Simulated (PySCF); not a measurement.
**Run report: C3H8O2Si, geometry relaxation**

The run: geometry relaxation of C3H8O2Si. Method and program: PBE0-D3(BJ)/def2-SVP geometry optimisation, gas phase (PySCF 2.14.0).

It belongs to a series of runs on one base structure; here: constitutional isomer.

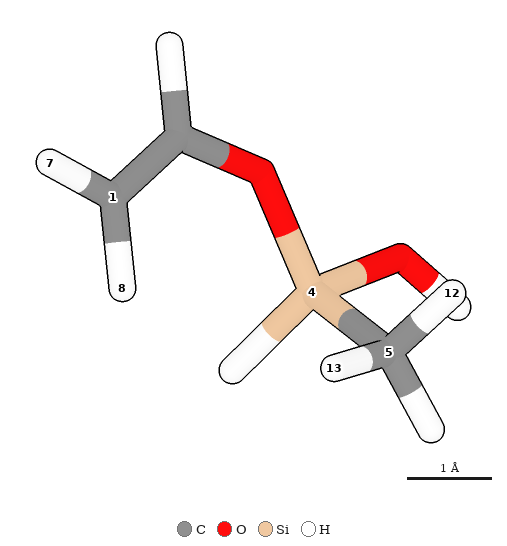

Fig. 1: The input geometry (stick view, seen at a tilt; atoms are numbered from 1 in the order of the input). Bond lengths as drawn: C–C 1.31 Å, C–H 1.07 to 1.10 Å, C–O 1.35 Å, C–Si 1.90 Å, H–O 0.96 Å, H–Si 1.44 Å and O–Si 1.58 to 1.65 Å.

## The input
```
{"job": {"xc": "PBE0", "basis": "def2-SVP", "d3": "d3bj", "grid": 1, "shake": 0.01, "kind": "geom"}, "charge": 0, "multiplicity": 1}
C      2.306310     0.400760     0.069430
C      1.716980    -0.605050     0.674780
O      0.467910    -1.078570     0.464230
Si    -0.714680    -0.584500    -0.466870
C     -1.448470     1.089670     0.064570
O     -1.776110    -1.803460    -0.159650
H      3.299390     0.721900     0.301420
H      1.778810     0.992960    -0.693550
H      2.248120    -1.166240     1.453040
H     -0.379980    -0.577460    -1.869810
H     -2.321500     1.377470    -0.505370
H     -1.746600     1.072310     1.125050
H     -0.740950     1.901000    -0.035010
H     -2.696380    -1.755870    -0.430030
```

The first line tells a small driver script what to run in PySCF; the rest is the geometry in Å.

Command:
```bash
OMP_NUM_THREADS=1 python <driver script> task.json out
```

## Log
```
step   0  E = -558.41455240  max force = 0.062184
step   1  E = -558.42435689  max force = 0.008724
step   2  E = -558.42487118  max force = 0.003925
step   3  E = -558.42493859  max force = 0.000796
step   4  E = -558.42494979  max force = 0.000624
step   5  E = -558.42496225  max force = 0.000858
step   6  E = -558.42497093  max force = 0.001733
step   7  E = -558.42499692  max force = 0.001505
step   8  E = -558.42501410  max force = 0.001040
step   9  E = -558.42503891  max force = 0.000507
step  10  E = -558.42505114  max force = 0.000728
step  11  E = -558.42507951  max force = 0.001011
step  12  E = -558.42512374  max force = 0.002747
step  13  E = -558.42524437  max force = 0.001777
step  14  E = -558.42556670  max force = 0.001903
step  15  E = -558.42564330  max force = 0.002358
step  16  E = -558.42584742  max force = 0.002810
step  17  E = -558.42607463  max force = 0.003177
step  18  E = -558.42652856  max force = 0.004920
step  19  E = -558.42631410  max force = 0.008995
step  20  E = -558.42748264  max force = 0.004134
step  21  E = -558.42775355  max force = 0.002562
step  22  E = -558.42792883  max force = 0.000464
step  23  E = -558.42793735  max force = 0.000372
optimisation converged
```

## Trajectory as extended XYZ (Å, eV, eV/Å), 16 of the 24 frames kept, from step=0 to step=23
```
14
Properties=species:S:1:pos:R:3:forces:R:3 step=0 energy=-15195.23394
C     2.3063    0.4008    0.0694   -0.6276   1.1869  -1.1989
C     1.7170   -0.6050    0.6748   -0.3712  -1.1947   0.8625
O     0.4679   -1.0786    0.4642    2.9828  -0.3899   1.7209
Si   -0.7147   -0.5845   -0.4669   -3.1976   1.2871  -0.5664
C    -1.4485    1.0897    0.0646    0.4542  -0.8883   0.4201
O    -1.7761   -1.8035   -0.1596   -0.6256  -0.4076  -0.0042
H     3.2994    0.7219    0.3014    0.7648   0.0432   0.3192
H     1.7788    0.9930   -0.6935    0.1144  -0.1241   0.0626
H     2.2481   -1.1662    1.4530   -0.1194  -0.0972  -0.0281
H    -0.3800   -0.5775   -1.8698    0.4599   0.1238  -0.9635
H    -2.3215    1.3775   -0.5054   -0.5755   0.0103  -0.4883
H    -1.7466    1.0723    1.1251    0.0241  -0.1626   0.0170
H    -0.7409    1.9010   -0.0350    0.5803   0.5091  -0.1233
H    -2.6964   -1.7559   -0.4300    0.1366   0.1039  -0.0296
14
Properties=species:S:1:pos:R:3:forces:R:3 step=2 energy=-15195.51473
C     2.2690    0.3845    0.0114    0.0030   0.0090   0.0020
C     1.7039   -0.6120    0.7009    0.0285  -0.0042  -0.0500
O     0.4704   -1.1142    0.5430   -0.1965   0.0165  -0.0815
Si   -0.7890   -0.5912   -0.4422    0.2018  -0.0137   0.1160
C    -1.3791    1.0828    0.1154   -0.0965   0.0506  -0.0039
O    -1.9230   -1.7701   -0.1988   -0.0337  -0.0417   0.0175
H     3.2911    0.6857    0.2437   -0.0039  -0.0003   0.0058
H     1.7550    0.9102   -0.7978   -0.0002   0.0014   0.0021
H     2.2529   -1.1318    1.4949    0.0020   0.0113   0.0007
H    -0.3326   -0.5718   -1.8633    0.0225   0.0175   0.0029
H    -2.2480    1.4211   -0.4736    0.0239  -0.0115   0.0052
H    -1.6801    1.0458    1.1745    0.0113  -0.0198  -0.0095
H    -0.5935    1.8467    0.0145    0.0360  -0.0203  -0.0091
H    -2.8097   -1.6044   -0.5278    0.0018   0.0050   0.0018
14
Properties=species:S:1:pos:R:3:forces:R:3 step=3 energy=-15195.51657
C     2.2603    0.3824    0.0072   -0.0214  -0.0031  -0.0028
C     1.7001   -0.6166    0.6975    0.0332   0.0176  -0.0041
O     0.4648   -1.1188    0.5486   -0.0409   0.0072   0.0069
Si   -0.7845   -0.5894   -0.4360    0.0356  -0.0302   0.0088
C    -1.3792    1.0843    0.1164   -0.0163   0.0206   0.0040
O    -1.9220   -1.7680   -0.1991   -0.0238  -0.0203  -0.0078
H     3.2817    0.6856    0.2388    0.0074  -0.0001  -0.0027
H     1.7425    0.9093   -0.7991    0.0097  -0.0028   0.0095
H     2.2538   -1.1321    1.4909   -0.0008  -0.0032  -0.0081
H    -0.3129   -0.5652   -1.8521    0.0021   0.0102  -0.0079
H    -2.2399    1.4259   -0.4807    0.0058   0.0024  -0.0058
H    -1.6872    1.0440    1.1729    0.0045   0.0024  -0.0005
H    -0.5835    1.8391    0.0209   -0.0009  -0.0048   0.0059
H    -2.8069   -1.5992   -0.5315    0.0058   0.0041   0.0045
14
Properties=species:S:1:pos:R:3:forces:R:3 step=5 energy=-15195.51721
C     2.2573    0.3778    0.0058    0.0153   0.0004   0.0112
C     1.7006   -0.6202    0.6997   -0.0150  -0.0160  -0.0218
O     0.4595   -1.1157    0.5638    0.0318   0.0143   0.0441
Si   -0.7822   -0.5887   -0.4286   -0.0398   0.0092  -0.0318
C    -1.3834    1.0873    0.1166    0.0132  -0.0254   0.0025
O    -1.9234   -1.7681   -0.2048    0.0214   0.0039  -0.0076
H     3.2847    0.6714    0.2241   -0.0021   0.0015  -0.0010
H     1.7339    0.9127   -0.7908   -0.0040   0.0021  -0.0031
H     2.2616   -1.1433    1.4826   -0.0015  -0.0037   0.0004
H    -0.2964   -0.5579   -1.8406   -0.0048  -0.0038   0.0039
H    -2.2319    1.4329   -0.4950   -0.0015   0.0038  -0.0018
H    -1.7057    1.0490    1.1688   -0.0070   0.0032  -0.0004
H    -0.5814    1.8367    0.0333    0.0001   0.0054   0.0021
H    -2.8058   -1.5925   -0.5401   -0.0062   0.0051   0.0034
14
Properties=species:S:1:pos:R:3:forces:R:3 step=6 energy=-15195.51745
C     2.2676    0.3695    0.0067   -0.0193   0.0114  -0.0172
C     1.7028   -0.6261    0.6971   -0.0175  -0.0825   0.0488
O     0.4512   -1.1041    0.5840    0.0891   0.0611   0.0055
Si   -0.7832   -0.5849   -0.4204   -0.0776   0.0412  -0.0542
C    -1.3959    1.0916    0.1147    0.0303  -0.0421   0.0021
O    -1.9246   -1.7675   -0.2103    0.0439   0.0192  -0.0066
H     3.3039    0.6415    0.2114   -0.0125  -0.0128   0.0071
H     1.7434    0.9257   -0.7740   -0.0183   0.0085  -0.0148
H     2.2680   -1.1667    1.4645    0.0152  -0.0028   0.0102
H    -0.2829   -0.5488   -1.8276   -0.0010  -0.0138   0.0145
H    -2.2285    1.4403   -0.5167   -0.0061   0.0035   0.0040
H    -1.7395    1.0566    1.1601   -0.0151  -0.0022  -0.0025
H    -0.5890    1.8376    0.0485    0.0030   0.0097  -0.0036
H    -2.8060   -1.5835   -0.5434   -0.0140   0.0015   0.0068
14
Properties=species:S:1:pos:R:3:forces:R:3 step=8 energy=-15195.51862
C     2.2681    0.3583    0.0074    0.0388   0.0085   0.0089
C     1.7077   -0.6383    0.6998   -0.0535  -0.0148  -0.0150
O     0.4463   -1.0908    0.6015    0.0332   0.0036   0.0149
Si   -0.7804   -0.5760   -0.4168   -0.0273   0.0101  -0.0116
C    -1.4029    1.0978    0.1112    0.0139  -0.0061  -0.0035
O    -1.9201   -1.7612   -0.2161    0.0151   0.0130  -0.0132
H     3.3120    0.6145    0.1925   -0.0024   0.0024  -0.0031
H     1.7325    0.9304   -0.7545   -0.0069  -0.0030  -0.0007
H     2.2793   -1.1953    1.4509    0.0021   0.0006   0.0004
H    -0.2651   -0.5422   -1.8179    0.0047  -0.0096   0.0079
H    -2.2220    1.4498   -0.5362   -0.0036   0.0009   0.0037
H    -1.7693    1.0613    1.1488   -0.0066  -0.0063  -0.0012
H    -0.5947    1.8442    0.0635   -0.0008   0.0022  -0.0009
H    -2.8042   -1.5711   -0.5392   -0.0066  -0.0014   0.0133
14
Properties=species:S:1:pos:R:3:forces:R:3 step=9 energy=-15195.51930
C     2.2799    0.3476    0.0108   -0.0104   0.0001  -0.0060
C     1.7108   -0.6495    0.6963    0.0187   0.0200   0.0028
O     0.4410   -1.0763    0.6118   -0.0241  -0.0088  -0.0153
Si   -0.7812   -0.5665   -0.4166    0.0217  -0.0187   0.0261
C    -1.4125    1.1044    0.1056   -0.0097   0.0228  -0.0096
O    -1.9184   -1.7535   -0.2185   -0.0125  -0.0006  -0.0223
H     3.3303    0.5849    0.1820    0.0036  -0.0055   0.0027
H     1.7401    0.9398   -0.7329    0.0036  -0.0006   0.0018
H     2.2838   -1.2264    1.4315   -0.0028   0.0000  -0.0022
H    -0.2527   -0.5389   -1.8120    0.0058  -0.0012  -0.0021
H    -2.2215    1.4587   -0.5533    0.0018  -0.0016   0.0009
H    -1.7982    1.0627    1.1360    0.0060  -0.0034   0.0020
H    -0.6050    1.8526    0.0743   -0.0027  -0.0039   0.0035
H    -2.8091   -1.5584   -0.5203    0.0012   0.0014   0.0176
14
Properties=species:S:1:pos:R:3:forces:R:3 step=11 energy=-15195.52040
C     2.2978    0.3271    0.0149   -0.0359  -0.0218   0.0003
C     1.7146   -0.6731    0.6842    0.0520   0.0257   0.0165
O     0.4306   -1.0578    0.6242   -0.0483  -0.0150  -0.0278
Si   -0.7828   -0.5528   -0.4174    0.0354  -0.0072   0.0392
C    -1.4244    1.1177    0.0945   -0.0202   0.0088  -0.0087
O    -1.9256   -1.7348   -0.2273   -0.0139  -0.0227  -0.0321
H     3.3600    0.5210    0.1673    0.0053   0.0100  -0.0096
H     1.7582    0.9622   -0.6929    0.0120  -0.0031   0.0046
H     2.2893   -1.2887    1.3862   -0.0036   0.0011  -0.0014
H    -0.2301   -0.5345   -1.8027   -0.0013   0.0019  -0.0061
H    -2.2135    1.4799   -0.5840    0.0038  -0.0024  -0.0028
H    -1.8410    1.0658    1.1125    0.0120   0.0088   0.0051
H    -0.6151    1.8643    0.0952    0.0015  -0.0002   0.0020
H    -2.8308   -1.5149   -0.4600    0.0011   0.0160   0.0205
14
Properties=species:S:1:pos:R:3:forces:R:3 step=12 energy=-15195.52160
C     2.3565    0.2444    0.0297   -0.1073  -0.0631   0.0048
C     1.7145   -0.7635    0.6310    0.1413   0.0280   0.0514
O     0.3963   -1.0081    0.6381   -0.0599   0.0022  -0.0014
Si   -0.7936   -0.5029   -0.4303    0.0365   0.0682   0.0839
C    -1.4478    1.1728    0.0575   -0.0194  -0.0537   0.0046
O    -1.9710   -1.6504   -0.2641   -0.0027  -0.1228  -0.1383
H     3.4416    0.3055    0.1178    0.0049   0.0326  -0.0225
H     1.8399    1.0128   -0.5519    0.0195  -0.0037  -0.0022
H     2.2691   -1.5062    1.2170    0.0024  -0.0002   0.0050
H    -0.1765   -0.5190   -1.7853   -0.0588  -0.0122  -0.0259
H    -2.1752    1.5667   -0.6698    0.0080  -0.0143  -0.0116
H    -1.9489    1.0879    1.0352    0.0201   0.0594   0.0164
H    -0.6342    1.9067    0.1560    0.0162   0.0147  -0.0016
H    -2.8834   -1.3654   -0.1863   -0.0007   0.0650   0.0374
14
Properties=species:S:1:pos:R:3:forces:R:3 step=14 energy=-15195.53366
C     2.3266    0.2479    0.0129   -0.0333  -0.0224   0.0006
C     1.7067   -0.7569    0.6404    0.0330  -0.0081   0.0035
O     0.3959   -1.0464    0.6185    0.0061  -0.0337   0.0411
Si   -0.7936   -0.5175   -0.4386   -0.0016   0.0971  -0.0001
C    -1.4129    1.1655    0.0756   -0.0245  -0.0919   0.0261
O    -1.9917   -1.6493   -0.3107    0.0215  -0.0754  -0.0979
H     3.4067    0.3556    0.1190   -0.0064   0.0189  -0.0111
H     1.7969    0.9701   -0.6138    0.0135   0.0090  -0.0050
H     2.2704   -1.4607    1.2642   -0.0134   0.0060   0.0129
H    -0.1991   -0.5281   -1.8037   -0.0210   0.0001  -0.0033
H    -2.1526    1.5685   -0.6336   -0.0009   0.0025  -0.0108
H    -1.8887    1.0886    1.0669    0.0068   0.0412   0.0023
H    -0.5886    1.8893    0.1580    0.0247   0.0065  -0.0195
H    -2.8887   -1.3453   -0.1603   -0.0046   0.0501   0.0611
14
Properties=species:S:1:pos:R:3:forces:R:3 step=15 energy=-15195.53574
C     2.3058    0.2455    0.0094    0.0798  -0.0163   0.0204
C     1.7059   -0.7655    0.6461   -0.0478   0.1212  -0.0633
O     0.3959   -1.0582    0.6184   -0.0185  -0.1179   0.0593
Si   -0.7883   -0.5189   -0.4411    0.0102   0.0448   0.0219
C    -1.4004    1.1624    0.0803   -0.0191  -0.0287   0.0168
O    -1.9901   -1.6482   -0.3255   -0.0193  -0.0509  -0.0956
H     3.3832    0.3809    0.1096    0.0068   0.0000  -0.0062
H     1.7605    0.9525   -0.6213    0.0076  -0.0004   0.0014
H     2.2738   -1.4581    1.2785   -0.0198   0.0042  -0.0006
H    -0.1968   -0.5212   -1.8072   -0.0055  -0.0061   0.0024
H    -2.1371    1.5706   -0.6294    0.0015   0.0000  -0.0034
H    -1.8749    1.0941    1.0727    0.0097   0.0246   0.0007
H    -0.5696    1.8801    0.1586    0.0054   0.0002  -0.0143
H    -2.8807   -1.3348   -0.1541    0.0089   0.0251   0.0605
14
Properties=species:S:1:pos:R:3:forces:R:3 step=17 energy=-15195.54748
C     2.2973    0.2362   -0.0084    0.0354   0.0131  -0.0058
C     1.6858   -0.7591    0.6415   -0.0756  -0.0087   0.0562
O     0.3854   -1.0945    0.5877    0.0102   0.0460  -0.1142
Si   -0.7981   -0.5199   -0.4621    0.0012  -0.1171   0.0670
C    -1.3887    1.1484    0.1058    0.0214   0.1633  -0.0532
O    -2.0055   -1.6517   -0.4040   -0.0878   0.1248  -0.0530
H     3.3678    0.3836    0.1368    0.0165   0.0091  -0.0050
H     1.7822    0.9156   -0.6933   -0.0142  -0.0323   0.0159
H     2.2399   -1.4135    1.3239    0.0398   0.0050  -0.0083
H    -0.2337   -0.4690   -1.8369    0.0511  -0.0376   0.0145
H    -2.1285    1.5718   -0.5929   -0.0042  -0.0144   0.0231
H    -1.8349    1.1165    1.1119    0.0076  -0.0506   0.0064
H    -0.5370    1.8475    0.1462   -0.0325  -0.0116   0.0139
H    -2.8446   -1.3305   -0.0615    0.0311  -0.0889   0.0424
14
Properties=species:S:1:pos:R:3:forces:R:3 step=18 energy=-15195.55983
C     2.2792    0.2276   -0.0194    0.0918   0.0086   0.0177
C     1.6622   -0.7564    0.6417   -0.1206  -0.0948  -0.0148
O     0.3727   -1.1286    0.5445    0.0285   0.0935  -0.0430
Si   -0.8109   -0.5162   -0.4879   -0.0400  -0.1128   0.0520
C    -1.3667    1.1528    0.1241    0.0571   0.0982  -0.1042
O    -2.0404   -1.6315   -0.4870    0.0550   0.2530  -0.0174
H     3.3430    0.3886    0.1612   -0.0121   0.0445  -0.0141
H     1.7838    0.8717   -0.7507   -0.0171  -0.0214   0.0163
H     2.2104   -1.3798    1.3580   -0.0083   0.0089   0.0020
H    -0.2486   -0.4322   -1.8610    0.0135  -0.0663  -0.0017
H    -2.1127    1.5962   -0.5547   -0.0281  -0.0268   0.0253
H    -1.7837    1.1296    1.1421   -0.0109  -0.0729   0.0178
H    -0.5000    1.8335    0.1417   -0.0058   0.0007   0.0331
H    -2.8010   -1.3741    0.0421   -0.0031  -0.1123   0.0309
14
Properties=species:S:1:pos:R:3:forces:R:3 step=20 energy=-15195.58579
C     2.2578    0.2026   -0.0248    0.0938  -0.0081   0.0644
C     1.6099   -0.7649    0.6313   -0.0775  -0.1145  -0.0882
O     0.3384   -1.1658    0.4484    0.0298   0.0688   0.1151
Si   -0.8427   -0.4816   -0.5407   -0.1043  -0.0147  -0.0291
C    -1.3160    1.1915    0.1417    0.0976  -0.0596  -0.1047
O    -2.1151   -1.5480   -0.5829    0.1832   0.2126   0.0169
H     3.3033    0.3877    0.2281   -0.0274   0.0644  -0.0418
H     1.8037    0.8011   -0.8182    0.0030   0.0049   0.0049
H     2.1229   -1.3530    1.4023   -0.0639   0.0019   0.0031
H    -0.3074   -0.3869   -1.9240   -0.0726  -0.0503  -0.0111
H    -2.0995    1.6605   -0.4726   -0.0380  -0.0228   0.0132
H    -1.6619    1.1423    1.1849   -0.0297  -0.0481   0.0184
H    -0.4361    1.8527    0.1191    0.0234   0.0255   0.0324
H    -2.6701   -1.5569    0.2022   -0.0174  -0.0601   0.0064
14
Properties=species:S:1:pos:R:3:forces:R:3 step=21 energy=-15195.59317
C     2.2565    0.1999   -0.0157    0.0406  -0.0078   0.0390
C     1.6013   -0.7729    0.6257   -0.0423  -0.0654  -0.0524
O     0.3306   -1.1674    0.4298    0.0314   0.0504   0.0840
Si   -0.8493   -0.4725   -0.5531   -0.0635  -0.0139  -0.0297
C    -1.2994    1.2013    0.1361    0.0671  -0.0423  -0.0653
O    -2.1273   -1.5277   -0.5801    0.1052   0.1318   0.0088
H     3.2984    0.3919    0.2448   -0.0155   0.0354  -0.0232
H     1.8052    0.8034   -0.8074    0.0052   0.0033  -0.0003
H     2.1020   -1.3664    1.4003   -0.0382  -0.0016  -0.0020
H    -0.3389   -0.3929   -1.9461   -0.0447  -0.0312  -0.0090
H    -2.0978    1.6702   -0.4588   -0.0249  -0.0094   0.0082
H    -1.6290    1.1382    1.1844   -0.0218  -0.0243   0.0116
H    -0.4213    1.8649    0.1063    0.0067   0.0148   0.0236
H    -2.6438   -1.5886    0.2284   -0.0052  -0.0397   0.0066
14
Properties=species:S:1:pos:R:3:forces:R:3 step=23 energy=-15195.59817
C     2.2571    0.1864   -0.0099   -0.0044   0.0005   0.0006
C     1.5834   -0.7828    0.6181    0.0079  -0.0033  -0.0085
O     0.3137   -1.1629    0.4005   -0.0097   0.0085   0.0148
Si   -0.8638   -0.4494   -0.5731    0.0112  -0.0067  -0.0103
C    -1.2753    1.2237    0.1315    0.0000  -0.0033   0.0018
O    -2.1519   -1.4843   -0.5735   -0.0191  -0.0004   0.0005
H     3.2937    0.3839    0.2653    0.0011  -0.0023   0.0007
H     1.8195    0.7894   -0.8100    0.0005   0.0001   0.0000
H     2.0591   -1.3801    1.4049    0.0019  -0.0015  -0.0018
H    -0.3996   -0.3919   -1.9827    0.0033   0.0054   0.0008
H    -2.0995    1.6930   -0.4271    0.0036   0.0036  -0.0031
H    -1.5773    1.1358    1.1873   -0.0057   0.0008  -0.0025
H    -0.4030    1.8941    0.0916   -0.0003   0.0004   0.0031
H    -2.5688   -1.6737    0.2717    0.0096  -0.0019   0.0040
```

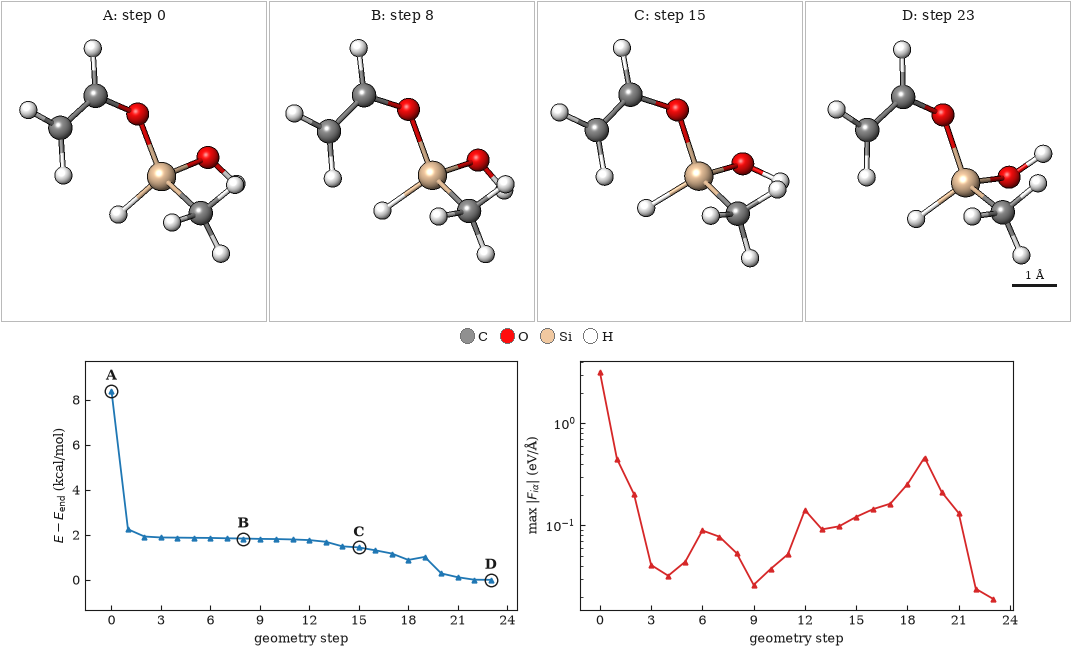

Fig. 2: Frames of the relaxation (ball-and-stick view, seen at a tilt) above the curves, on which the letters mark them (steps are counted from 0).

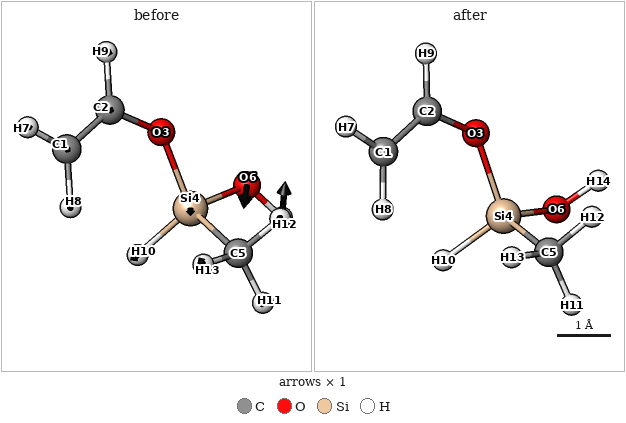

Fig. 3: Before (left) and after (right) the relaxation, at one scale (ball-and-stick view, seen at a tilt). The black arrows give the displacements, at true length. The atom that moves furthest after the best rigid fit is H14 (0.74 Å). Largest moves by element: H 0.74 Å, O 0.50 Å, Si 0.15 Å, C 0.09 Å. Among the contacts that change: O3–Si4 1.584 → 1.686 Å, Si4–H10 1.442 → 1.485 Å, Si4–C5 1.904 → 1.861 Å, C1–C2 1.314 → 1.337 Å. Among the angles that change: O3–Si4–O6 98.1° → 106.2°, O3–Si4–C5 113.5° → 108.4°, Si4–O6–H14 121.9° → 117.5°. The energy falls by 8.40 kcal/mol in 23 geometry steps. Largest force component: 3.2 eV/Å at the start, 0.019 eV/Å at the end. (Atoms are counted from 1 in the order of the input.)

## Key numbers

```tsv
quantity	value
outcome	converged
total energy	−558.427937 hartree
dipole moment	1.87 D
point group	C1
hardware	1 CPU thread, shared host
wall time	3.7 min
peak memory	0.5 GiB
```

Hardware: one thread of Arm Neoverse N1. The machine was shared with other jobs.
